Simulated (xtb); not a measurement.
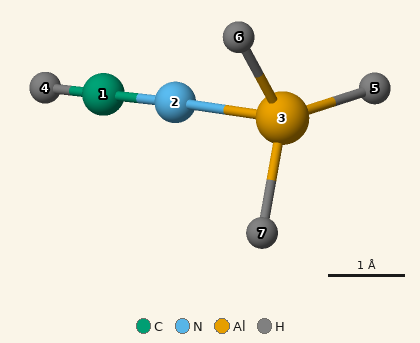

**Figure 1.** The input geometry (ball-and-stick view, seen at a tilt; atoms are numbered from 1 in the order of the input). Sticks mark near contacts. Bond lengths as drawn: Al–H 1.56 to 1.57 Å, Al–N 2.00 Å, C–H 1.06 Å and C–N 1.31 Å.

**Energy and gradient calculation, with input and output: CH$_{4}$AlN**

CH$_{4}$AlN, SMILES C#[N+][AlH3-], computed with GFN2-xTB (xtb 6.7.1).

A bond length was changed on purpose from its optimised value.

Input (coord)
```
$coord angs
    -0.7891860    -1.8765620     0.2516320  C
    -0.3043900    -0.6722600     0.0763300  N
     0.4847800     1.1508800    -0.1553100  Al
    -1.1838360    -2.8499720     0.3950820  H
    -0.0786000     1.4208400    -1.5893000  H
    -0.2338900     1.8060400     1.0709500  H
     1.9786700     0.7069100    -0.0036600  H
$end
```

Hardware: 1 thread of AMD EPYC (Zen 4), 64 GiB of memory available, shared host.

Run as:
```bash
xtb coord --gfn2 -c 0 --grad | tee run.log
```

Output
```
* xtb version 6.7.1
   ID    Z sym.   atoms
    1    6 C      1
    2    7 N      2
    3   13 Al     3
    4    1 H      4-7

           -------------------------------------------------
          |                Calculation Setup                |
           -------------------------------------------------

          program call               : xtb coord --gfn2 -c 0 --grad
          coordinate file            : coord
          omp threads                :                     1

           -------------------------------------------------
          |                 G F N 2 - x T B                 |
           -------------------------------------------------

      * Hamiltonian:
        H0-scaling (s, p, d)           1.850000    2.230000    2.230000
        zeta-weighting                 0.500000
      * Dispersion:
        s8                             2.700000
        a1                             0.520000
        a2                             5.000000
        s9                             5.000000
      * Repulsion:
        kExp                           1.500000    1.000000
        rExp                           1.000000
      * Coulomb:
        alpha                          2.000000
        third order                    shell-resolved
        anisotropic                    true
        a3                             3.000000
        a5                             4.000000
        cn-shift                       1.200000
        cn-exp                         4.000000
        max-rad                        5.000000

          ...................................................
          :                      SETUP                      :
          :.................................................:
          :  # basis functions                  22          :
          :  # atomic orbitals                  21          :
          :  # shells                           11          :
          :  # electrons                        16          :
          :  max. iterations                   250          :
          :  Hamiltonian                  GFN2-xTB          :
          :  restarted?                      false          :
          :  GBSA solvation                  false          :
          :  PC potential                    false          :
          :  electronic temp.          300.0000000     K    :
          :  accuracy                    1.0000000          :
          :  -> integral cutoff          0.2500000E+02      :
          :  -> integral neglect         0.1000000E-07      :
          :  -> SCF convergence          0.1000000E-05 Eh   :
          :  -> wf. convergence          0.1000000E-03 e    :
          :  Broyden damping             0.4000000          :
          :  net charge                          0          :
          :  unpaired electrons                  0          :
          ...................................................

 iter      E             dE          RMSdq      gap      omega  full diag
   1     -7.9875356 -0.798754E+01  0.104E+01    4.68       0.0  T
   2     -8.0777956 -0.902600E-01  0.138E+01    1.92       1.0  T
   3     -8.1328033 -0.550076E-01  0.118E+01    1.84       1.0  T
   4     -7.7021383  0.430665E+00  0.117E+01    0.76       1.0  T
   5     -8.1496747 -0.447536E+00  0.267E+00    1.04       1.0  T
   6     -8.1492748  0.399860E-03  0.598E-01    0.75       1.0  T
   7     -8.1492511  0.236660E-04  0.540E-01    1.07       1.0  T
   8     -8.1508512 -0.160009E-02  0.121E-01    0.90       1.0  T
   9     -8.1508449  0.632974E-05  0.727E-02    0.87       1.0  T
  10     -8.1508603 -0.154462E-04  0.370E-02    0.90       1.0  T
  11     -8.1508646 -0.424843E-05  0.353E-03    0.89      10.7  T
  12     -8.1508646 -0.203868E-07  0.602E-04    0.89      62.7  T
  13     -8.1508646 -0.130868E-08  0.408E-04    0.89      92.6  T

   *** convergence criteria satisfied after 13 iterations ***

         #    Occupation            Energy/Eh            Energy/eV
      -------------------------------------------------------------
         1        2.0000           -0.6871558             -18.6985
         2        2.0000           -0.6239896             -16.9796
         3        2.0000           -0.5343350             -14.5400
         4        2.0000           -0.5334852             -14.5169
         5        2.0000           -0.5334016             -14.5146
         6        2.0000           -0.4675938             -12.7239
         7        2.0000           -0.3849063             -10.4738
         8        2.0000           -0.3845044             -10.4629 (HOMO)
         9                         -0.3518558              -9.5745 (LUMO)
        10                         -0.3517190              -9.5708
        11                         -0.1756036              -4.7784
        12                         -0.1470161              -4.0005
        13                         -0.1468453              -3.9959
       ...                                ...                  ...
        21                          0.9003901              24.5009
      -------------------------------------------------------------
                  HL-Gap            0.0326487 Eh            0.8884 eV
             Fermi-level           -0.3682371 Eh          -10.0202 eV

 SCC (total)                   0 d,  0 h,  0 min,  0.003 sec
 SCC setup                      ...        0 min,  0.000 sec (  2.055%)
 Dispersion                     ...        0 min,  0.000 sec (  1.053%)
 classical contributions        ...        0 min,  0.000 sec (  0.452%)
 integral evaluation            ...        0 min,  0.000 sec ( 13.326%)
 iterations                     ...        0 min,  0.002 sec ( 61.209%)
 molecular gradient             ...        0 min,  0.001 sec ( 19.592%)
 printout                       ...        0 min,  0.000 sec (  1.815%)

         :::::::::::::::::::::::::::::::::::::::::::::::::::::
         ::                     SUMMARY                     ::
         :::::::::::::::::::::::::::::::::::::::::::::::::::::
         :: total energy              -8.078081255808 Eh    ::
         :: gradient norm              0.328642766994 Eh/a0 ::
         :: HOMO-LUMO gap              0.888415160397 eV    ::
         ::.................................................::
         :: SCC energy                -8.150863728744 Eh    ::
         :: -> isotropic ES            0.037165691661 Eh    ::
         :: -> anisotropic ES          0.004711674469 Eh    ::
         :: -> anisotropic XC          0.019455074546 Eh    ::
         :: -> dispersion             -0.003171956505 Eh    ::
         :: repulsion energy           0.072782472936 Eh    ::
         :: add. restraining           0.000000000000 Eh    ::
         :: total charge              -0.000000000018 e     ::
         :::::::::::::::::::::::::::::::::::::::::::::::::::::

           -------------------------------------------------
          |                Property Printout                |
           -------------------------------------------------

    * Orbital Energies and Occupations

         #    Occupation            Energy/Eh            Energy/eV
      -------------------------------------------------------------
         1        2.0000           -0.6871558             -18.6985
         2        2.0000           -0.6239896             -16.9796
         3        2.0000           -0.5343350             -14.5400
         4        2.0000           -0.5334852             -14.5169
         5        2.0000           -0.5334016             -14.5146
         6        2.0000           -0.4675938             -12.7239
         7        2.0000           -0.3849063             -10.4738
         8        2.0000           -0.3845044             -10.4629 (HOMO)
         9                         -0.3518558              -9.5745 (LUMO)
        10                         -0.3517190              -9.5708
        11                         -0.1756036              -4.7784
        12                         -0.1470161              -4.0005
        13                         -0.1468453              -3.9959
        14                         -0.0630259              -1.7150
        15                         -0.0479686              -1.3053
        16                         -0.0476711              -1.2972
        17                          0.1431058               3.8941
        18                          0.5489989              14.9390
        19                          0.7596530              20.6712
       ...                                ...                  ...
        21                          0.9003901              24.5009
      -------------------------------------------------------------
                  HL-Gap            0.0326487 Eh            0.8884 eV
             Fermi-level           -0.3682371 Eh          -10.0202 eV

     #   Z          covCN         q      C6AA      α(0)
     1   6 C        1.838     0.069    29.422     8.763
     2   7 N        1.676    -0.048    22.736     7.043
     3  13 Al       3.397     0.334    94.125    19.770
     4   1 H        0.927     0.165     1.295     1.779
     5   1 H        0.877    -0.174     9.064     4.713
     6   1 H        0.877    -0.173     9.032     4.705
     7   1 H        0.877    -0.173     9.017     4.701

 Mol. C6AA /au·bohr⁶  :        884.157432
 Mol. C8AA /au·bohr⁸  :      32294.732296
 Mol. α(0) /au        :         51.474296

Wiberg/Mayer (AO) data.
largest (>0.10) Wiberg bond orders for each atom

 ---------------------------------------------------------------------------
     #   Z sym  total        # sym  WBO       # sym  WBO       # sym  WBO
 ---------------------------------------------------------------------------
     1   6 C    3.891 --     2 N    2.743     4 H    0.936     3 Al   0.103
     2   7 N    3.382 --     1 C    2.743     3 Al   0.523
     3  13 Al   3.200 --     5 H    0.857     6 H    0.854     7 H    0.852
                             2 N    0.523     1 C    0.103
     4   1 H    0.973 --     1 C    0.936
     5   1 H    0.970 --     3 Al   0.857
     6   1 H    0.970 --     3 Al   0.854
     7   1 H    0.970 --     3 Al   0.852
 ---------------------------------------------------------------------------

Topologies differ in total number of bonds
Writing topology from bond orders to xtbtopo.mol

molecular dipole:
                 x           y           z       tot (Debye)
 q only:       -0.682      -1.633       0.223
   full:       -0.785      -1.901       0.266       5.272
molecular quadrupole (traceless):
                xx          xy          yy          xz          yz          zz
 q only:       -1.929       3.672       5.250      -0.492      -1.166      -3.321
  q+dip:       -3.144       5.825       8.446      -0.804      -1.933      -5.302
   full:       -3.431       6.678       9.448      -0.874      -2.049      -6.017

           -------------------------------------------------
          | TOTAL ENERGY               -8.078081255808 Eh   |
          | GRADIENT NORM               0.328642766994 Eh/α |
          | HOMO-LUMO GAP               0.888415160397 eV   |
           -------------------------------------------------

------------------------------------------------------------------------
------------------------------------------------------------------------
 total:
 *  cpu-time:     0 d,  0 h,  0 min,  0.012 sec
 * ratio c/w:     0.998 speedup
 SCF:
 *  cpu-time:     0 d,  0 h,  0 min,  0.003 sec
 * ratio c/w:     0.999 speedup
```

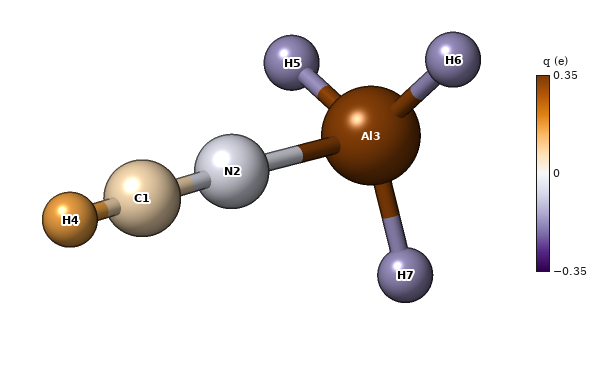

**Figure 2.** Mulliken charges, as the colour of each atom (ball-and-stick view, seen at a tilt; atoms are numbered from 1 in the order of the input). By element: C +0.07, N −0.05, Al +0.33 and H −0.17 to +0.16 e.

Results in brief

```json
{"quantity": "outcome", "value": "converged"}
{"quantity": "electrons treated", "value": "16"}
{"quantity": "total energy", "value": "−8.078081 hartree"}
{"quantity": "dispersion energy", "value": "−0.003172 hartree"}
{"quantity": "basis functions", "value": "22"}
{"quantity": "largest force", "value": "12.068 eV/Å"}
{"quantity": "HOMO", "value": "−10.46 eV"}
{"quantity": "LUMO", "value": "−9.57 eV"}
{"quantity": "dipole moment", "value": "5.27 D"}
{"quantity": "peak memory", "value": "0.068 GiB"}
```
